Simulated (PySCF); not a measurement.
## Electronic structure of C7H18NP (SMILES CN(C)CPC(C)(C)C) in real space

Input file:

```
{"job": {"kind": "nmr", "xc": "PBE0", "basis": "pcSseg-1"}, "charge": 0, "multiplicity": 1}
C      3.350539     0.854594    -0.061988
N      2.359618    -0.165732     0.208003
C      2.765019    -1.448673    -0.321336
C      1.042124     0.212894    -0.261597
P     -0.196222    -0.851230     0.648822
C     -1.845476    -0.022562     0.222293
C     -1.819810     1.500508     0.327061
C     -2.235842    -0.448847    -1.192637
C     -2.856668    -0.585192     1.224170
H      3.051239     1.786619     0.416346
H      4.303280     0.539669     0.362019
H      3.490379     1.039691    -1.139311
H      3.710720    -1.741476     0.132662
H      2.008108    -2.189843    -0.063246
H      2.885722    -1.434539    -1.416541
H      0.873966     1.265050    -0.021272
H      0.929586     0.078159    -1.353425
H     -0.028682    -0.167676     1.860912
H     -1.233907     1.944280    -0.474786
H     -2.835103     1.888698     0.250434
H     -1.407121     1.819170     1.283278
H     -1.523097    -0.069064    -1.922938
H     -3.222376    -0.064590    -1.448206
H     -2.259228    -1.534841    -1.269096
H     -3.858465    -0.220883     1.000607
H     -2.599017    -0.284628     2.238449
H     -2.869180    -1.673132     1.184599
```

Command:

```sh
OMP_NUM_THREADS=1 python probes_run.py task.json out
```

Geometry: GFN2-xTB.

Computed with PBE0/pcSseg-1, SCF density, gas phase, non-relativistic in PySCF 2.14.0.

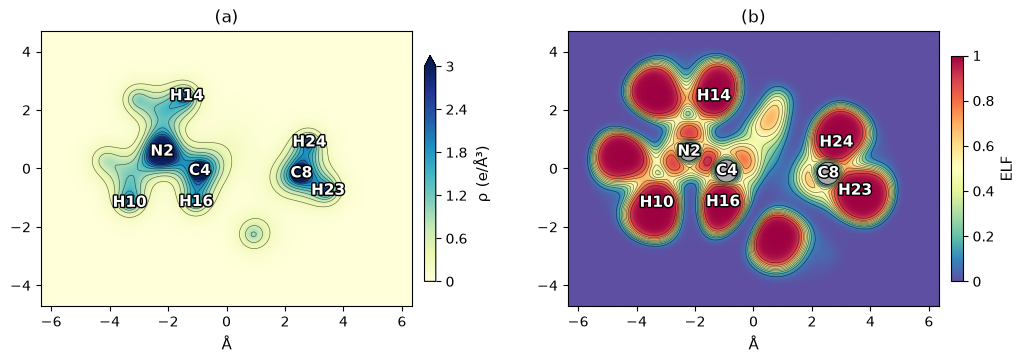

Figure 1. (a) total electron density; (b) electron localisation function on the plane of atoms H23, C8 and H24. Grey discs cover the atomic cores in the ELF map.

**What does the map show?**

Atoms in the plane: N, C and H. C–N (1.45 Å): the density is about 1.9 e/Å³ at the midpoint; the ELF peaks at about 0.90 between the atoms, as expected for a covalent bond. C–H (1.09 Å): ρ at the midpoint is about 2 e/Å³; the ELF climbs to about 1 towards the hydrogen, as it does in any bond to H: a covalent bond by its length.

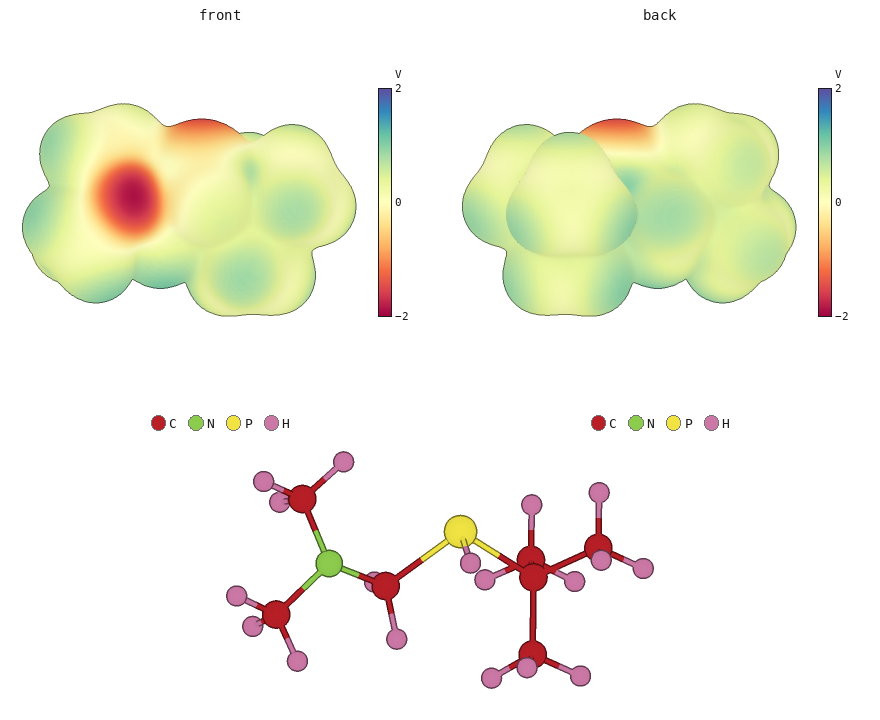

Figure 2. The electrostatic potential painted on the density surface at 0.004 e/bohr³, seen from the front and from behind; the colour scale runs from red (negative) to blue (positive). The bare structure is drawn below in the same view.

**Describe the electrostatic potential map.**

The most negative region (about −1.8 V) lies over N2, the most positive (about +1.0 V) over H10, H16 and H19. N2 is a likely acceptor of a hydrogen bond.

**What dipole moment does the calculation give?**

Its dipole moment is 1.49 D.

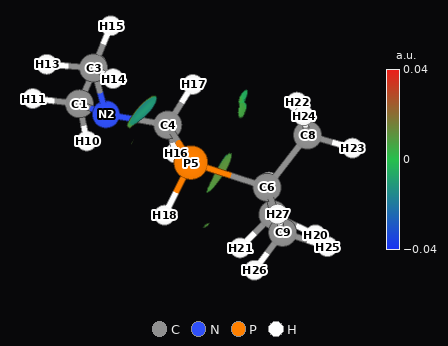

Figure 3. Non-covalent interaction (NCI) plot: the surface where the reduced density gradient is 0.5, for densities under 0.05 a.u., coloured by sign(λ₂)ρ; seen at an oblique angle.

**Which non-covalent interactions does the plot reveal?**

Between H16 and C4 on one side and C7 and H19 on the other: a weak contact, attractive (blue-green) on one side and crowded (olive to red) on the other; between H14 and C3 on one side and P5 on the other: a weak contact, attractive (blue-green) on one side and crowded (olive to red) on the other; between H22 and C8 on one side and H17 and C4 on the other: a weak contact (green).

Run time: the PBE0/pcSseg-1 NMR shielding run behind this (27 atoms in its input) needed 87 s (wall time) on one thread of Arm Neoverse V1, with a peak memory of 1.2 GiB. The host was shared with other jobs, which can slow a run.
